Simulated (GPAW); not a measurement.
# Eigenchannels: Os chain with two Sn atoms in line

The transmission of an Os chain with two Sn atoms in line is taken apart here into eigenchannels, independent ways through the junction (PBE in GPAW, DZP basis). They are numbered by size at each energy, so that one number can stand for different waves at different energies. The atoms stand where they were built, without relaxation. Spin–orbit coupling is left out. Both spins are treated alike.

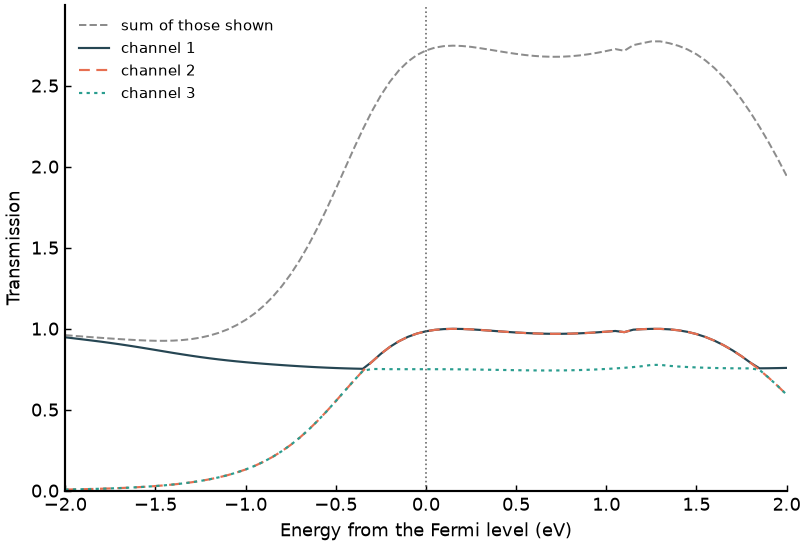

At the Fermi level channel 1, channel 2 and channel 3 pass 0.98, 0.98 and 0.75 of an electron wave for each spin. In this window channel 2 passes more than a tenth only from −1.05 eV on. The leads are straight, evenly spaced chains, which a free chain of such atoms needn't be.

Unless a measurement is named, the values are calculated.

Measured cost: 4.1 min on 2 threads of Intel Xeon Platinum 8559C (Emerald Rapids), shared host (GPAW, transmission, PBE, LCAO, SnOs7, 16 atoms, k-mesh 1×1×2, basis dzp, transverse mesh 1×1).
